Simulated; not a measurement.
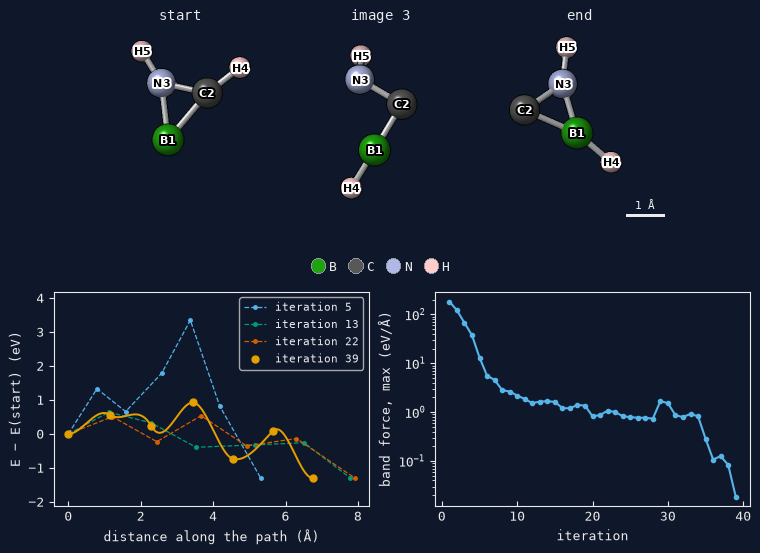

NEB run on CH2BN. Images are numbered from 0 (start) to 6 (end). The plot follows the band through its iterations. Style: ball-and-stick. Shown at a tilt.

Computed with an electronic-structure code, RKS PBE0-D4/def2-SVP. Set-up: 5 movable images; climbing image; force threshold 0.03 eV/Å; iteration limit 60; starting path through a guess of the saddle point.

Question: How did the profile develop, and is the result final?

Answer: The run is converged, with reservations. The band converged in 39 iterations. The largest component of the band force went from 180 to 0.019 eV/Å. The climbing image converged on the top of the path. Its vibrational analysis gives one imaginary mode (739i cm⁻¹), as a transition state must have. The first iteration put the highest image at 67.72 eV. The highest point, image 3, lies 0.93 eV above the start and 2.22 eV above the end; the end is at −1.29 eV relative to the start. The profile has 3 maxima (images 1, 3, 5) with a dip at image 2, 4 (+0.23 eV, −0.73 eV), so the process runs in steps.

Wall-clock times: PBE0-D4/def2-SVP vibrational analysis, 37 s; PBE0-D4/def2-SVP path search (5 atoms), 4.2 min. They ran on one thread of Intel Xeon at 2.7 GHz. The times give a sense of scale, and aren't a controlled comparison. The hosts were shared with other jobs. The program was a development build.
